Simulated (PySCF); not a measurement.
# Excited-state calculation, with input and output: BCl$_{4}$ (charge −1)

- system: BCl$_{4}$, charge −1, SMILES Cl[B-](Cl)(Cl)Cl
- method: TDDFT PBE0/6-311G**, vertical, gas phase, core orbitals frozen in the response (PySCF 2.14.0)

Some settings of this run were made unusual or wrong on purpose. The geometry comes from this level: GFN2-xTB.

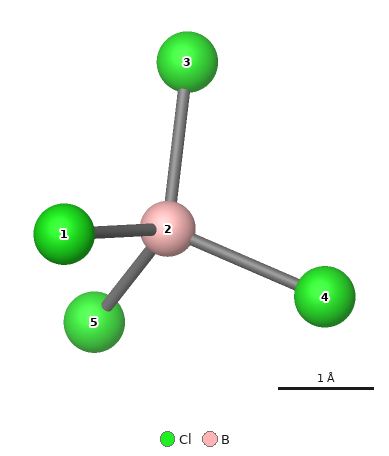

Figure 1. The structure (ball-and-stick view, seen at a tilt; atoms are numbered from 1 in the order of the input). Bond lengths as drawn: B–Cl 1.85 Å.

### Input
```
{"job": {"kind": "uv", "xc": "PBE0", "basis": "6-311G**", "nstates": 1, "ntriplets": 2, "tda": false, "scf": {"guess": "random", "max_cycle": 53}}, "charge": -1, "multiplicity": 1}
Cl    -1.436191    -0.503187    -1.051102
B      0.001599     0.000604    -0.003685
Cl     1.496661     0.217184    -1.070495
Cl    -0.384602     1.596792     0.847430
Cl     0.331155    -1.308539     1.260667
```

The first line tells a small driver script what to run in PySCF; the rest is the geometry in Å.

Machine: 1 CPU thread, shared host.

Launched with:
```bash
OMP_NUM_THREADS=1 python <driver script> task.json out
```

### Log
```
start from random orthonormal orbitals
final grid: 58192 points
cycle   1  E = -1826.6472031476  dE = -1.604e+03  |g| = 2.106e+01  |ddm| = 1.685e+02
cycle   2  E = -1843.6269994479  dE = -1.698e+01  |g| = 1.114e+01  |ddm| = 2.945e+01
cycle   3  E = -1862.2227853396  dE = -1.860e+01  |g| = 3.492e+00  |ddm| = 2.520e+01
cycle   4  E = -1863.6213128319  dE = -1.399e+00  |g| = 2.712e+00  |ddm| = 4.689e+00
cycle   5  E = -1865.2250673188  dE = -1.604e+00  |g| = 5.853e-01  |ddm| = 2.852e+00
cycle   6  E = -1865.3132821815  dE = -8.821e-02  |g| = 1.865e-01  |ddm| = 8.826e-01
cycle   7  E = -1865.3227165413  dE = -9.434e-03  |g| = 3.087e-02  |ddm| = 2.042e-01
cycle   8  E = -1865.3229469558  dE = -2.304e-04  |g| = 4.355e-03  |ddm| = 3.505e-02
cycle   9  E = -1865.3229515584  dE = -4.603e-06  |g| = 5.662e-04  |ddm| = 4.728e-03
cycle  10  E = -1865.3229516346  dE = -7.612e-08  |g| = 9.284e-05  |ddm| = 6.507e-04
cycle  11  E = -1865.3229516367  dE = -2.168e-09  |g| = 2.019e-05  |ddm| = 1.191e-04
cycle  12  E = -1865.3229516368  dE = -9.777e-11  |g| = 3.523e-06  |ddm| = 2.225e-05
converged SCF energy = -1865.3229516368

Static polarisability (au): isotropic 56.286, principal 56.270 56.287 56.300

Singlet excitations
state   eV       nm        f      main configurations
  1   8.3425    148.6   0.00000   H->L 0.82, H-1->L 0.11

Triplet excitations (Tamm-Dancoff, eV): 7.8590 7.8601
```

### Outcome

- outcome: converged
- total energy: −1865.322952 hartree
- HOMO: −3.78 eV
- LUMO: 5.95 eV
- mean polarisability: 56.29 a.u.
- lowest singlet excitation: 8.34 eV
- wall time: 8.2 s
- peak memory: 0.53 GiB

### Diagnosis

Some settings of this run were drawn to be unusual or wrong. It converged; results that depend on the unusual settings are not reference values. The basis has no diffuse functions, and an anion's excited states can lie above the energy that detaches an electron; such roots aren't bound states.

Hardware: one thread of Intel Xeon Platinum 8259CL. The machine was shared with other jobs.
